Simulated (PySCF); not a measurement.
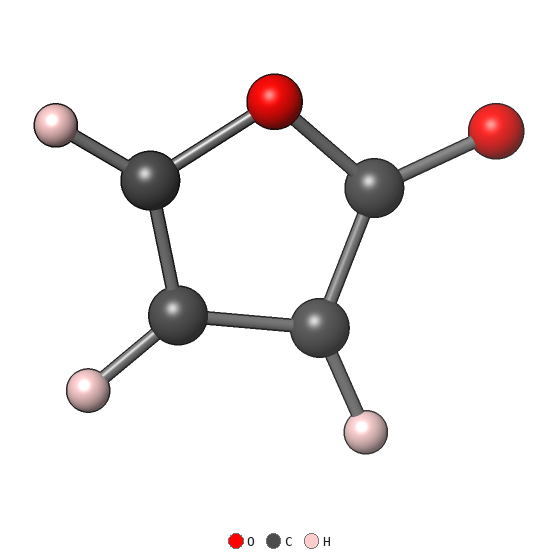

State: charge −1, singlet. Geometry: a frame of a GFN2-xTB molecular-dynamics simulation, not a minimum. Method: PBE0/def2-SVPD, gas phase (PySCF 2.14.0).

**Give the mean static polarisability at this level.**

64.4 bohr³.

Timing: the TDDFT PBE0/def2-SVPD run behind this (9 atoms in its input) needed 13 s (wall time) on one thread of Arm Neoverse V1, with a peak memory of 0.62 GiB. The host was shared, so the time is rough.
